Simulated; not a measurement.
## Run report: Ac³⁺, atomic calculation

System: the Ac³⁺ ion in the configuration [Xe] 4f14 5d10 6s2 6p5 6d1 (high spin).
Method: scalar-relativistic Kohn-Sham, exchange-only r2SCAN, spin-polarised, spherical densities, finite nucleus (the in-house radial solver).

## Input file
```
Z 89
configuration [Hg] 6p5 6d1
relativity scalar-relativistic
functional r2scan,
spin polarised
nucleus finite rms 5.6697 fm
c 137.035999084
```

Energies in input and log are in hartree, lengths in bohr (the nuclear radius in fm).

Hardware: 1 CPU thread, shared host.

## Log
```
1s      1   1.0000       -3937.30035729
2s      1   1.0000        -728.91853051
2p      1   3.0000        -612.45879126
3s      1   1.0000        -182.96302732
3p      1   3.0000        -150.21518859
3d      1   5.0000        -120.20389287
4s      1   1.0000         -46.44647527
4p      1   3.0000         -35.68725260
4d      1   5.0000         -24.27758959
4f      1   7.0000         -12.02302016
5s      1   1.0000         -10.68432034
5p      1   3.0000          -7.44345331
5d      1   5.0000          -3.86426495
6s      1   1.0000          -2.37133642
6p      1   3.0000          -1.59075375
6d      1   1.0000          -0.78785037
1s      2   1.0000       -3937.29842531
2s      2   1.0000        -728.91704986
2p      2   3.0000        -612.45675028
3s      2   1.0000        -182.96213949
3p      2   3.0000        -150.21399300
3d      2   5.0000        -120.20221183
4s      2   1.0000         -46.44389890
4p      2   3.0000         -35.68482188
4d      2   5.0000         -24.27469351
4f      2   7.0000         -12.01972904
5s      2   1.0000         -10.67558216
5p      2   3.0000          -7.43659242
5d      2   5.0000          -3.85527238
6s      2   1.0000          -2.31862997
6p      2   2.0000          -1.51727779
6d      2   0.0000          -0.69358032
Etot -25687.113462302168
Ekin 29794.266382979004
Encl -64595.36043944124
Eh 9552.966923449983
Exc -438.98632928991213
err 5.887065807608152e-07
it 12
```

## Orbitals

| orbital | occupation | energy (eV) | ⟨r⟩ (bohr) | outer maximum (bohr) |
| --- | --- | --- | --- | --- |
| 1s up | 1 | −107139.4 | 0.01433 | 0.00862 |
| 1s down | 1 | −107139.3 | 0.01433 | 0.00862 |
| 2s up | 1 | −19834.9 | 0.06020 | 0.0508 |
| 2s down | 1 | −19834.8 | 0.06020 | 0.0508 |
| 2p up | 3 | −16665.9 | 0.05562 | 0.0430 |
| 2p down | 3 | −16665.8 | 0.05562 | 0.0430 |
| 3s up | 1 | −4978.7 | 0.1552 | 0.143 |
| 3s down | 1 | −4978.7 | 0.1552 | 0.143 |
| 3p up | 3 | −4087.6 | 0.1587 | 0.145 |
| 3p down | 3 | −4087.5 | 0.1587 | 0.145 |
| 3d up | 5 | −3270.9 | 0.1443 | 0.119 |
| 3d down | 5 | −3270.9 | 0.1443 | 0.119 |
| 4s up | 1 | −1263.9 | 0.3376 | 0.320 |
| 4s down | 1 | −1263.8 | 0.3376 | 0.320 |
| 4p up | 3 | −971.100 | 0.3620 | 0.341 |
| 4p down | 3 | −971.033 | 0.3620 | 0.341 |
| 4d up | 5 | −660.627 | 0.3771 | 0.344 |
| 4d down | 5 | −660.548 | 0.3771 | 0.344 |
| 4f up | 7 | −327.163 | 0.3789 | 0.303 |
| 4f down | 7 | −327.073 | 0.3788 | 0.303 |
| 5s up | 1 | −290.735 | 0.7165 | 0.675 |
| 5s down | 1 | −290.497 | 0.7167 | 0.675 |
| 5p up | 3 | −202.547 | 0.8051 | 0.748 |
| 5p down | 3 | −202.360 | 0.8053 | 0.749 |
| 5d up | 5 | −105.152 | 0.9596 | 0.855 |
| 5d down | 5 | −104.907 | 0.9573 | 0.855 |
| 6s up | 1 | −64.527 | 1.604 | 1.47 |
| 6s down | 1 | −63.093 | 1.589 | 1.46 |
| 6p up | 3 | −43.287 | 1.918 | 1.74 |
| 6p down | 2 | −41.287 | 1.900 | 1.72 |
| 6d up | 1 | −21.439 | 2.671 | 2.33 |
| 6d down | 0 | −18.873 | 2.683 | 2.30 |

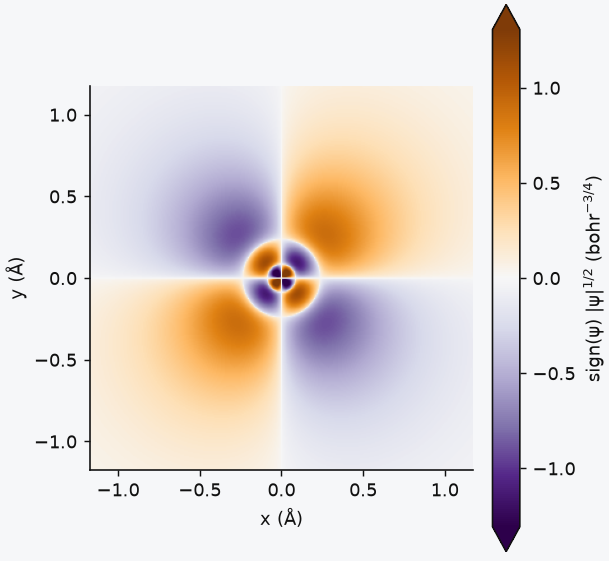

The 5d(xy) orbital of up spin. In the xy plane through the nucleus, the colour gives the signed square root of ψ. (1 bohr = 0.529 Å.) The radial function comes from the spherical calculation and is multiplied by a real spherical harmonic; the overall sign is chosen so that the largest lobe of P(r) is positive; at the scalar-relativistic level it is the large component. It has the nodal planes xz and yz and 2 radial nodes, at r = 0.163 and 0.452 bohr. The outermost maximum of P² lies at 0.855 bohr, ⟨r⟩ = 0.960 bohr, 90 % of the charge lies within 1.40 bohr, and the eigenvalue is −105.2 eV, with 5 electrons in the shell for this spin.

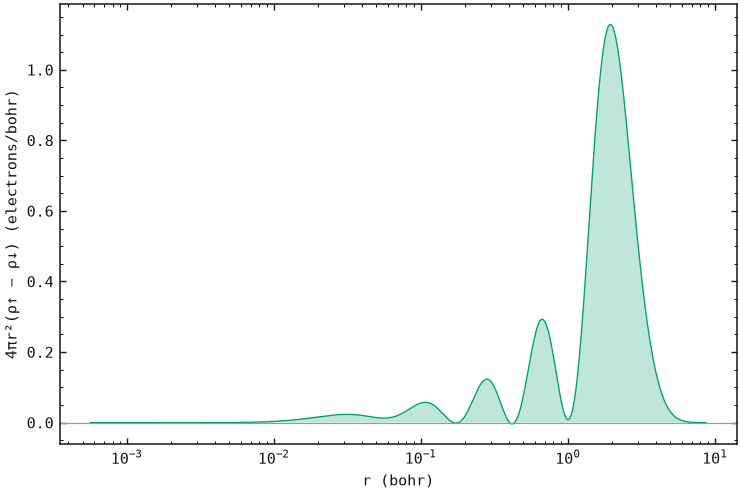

The radial spin density. The curve integrates to 2 unpaired electrons, held by 6p (+1) and 6d (+1). Its largest value, 1.13 electrons/bohr, lies near r = 1.9 bohr. Regions of the opposite sign are negligible.

## Key numbers

- outcome: converged
- total energy: −25687.1135 hartree
- kinetic energy: 29794.2664 hartree
- electron–nucleus energy: −64595.3604 hartree
- Hartree energy: 9552.9669 hartree
- exchange–correlation energy: −438.986329 hartree
- radius at density 0.001 e/bohr³: 3.97 bohr
- SCF iterations: 12

Timing: the run behind this took 0.25 s (wall time) on one thread (processor not recorded).
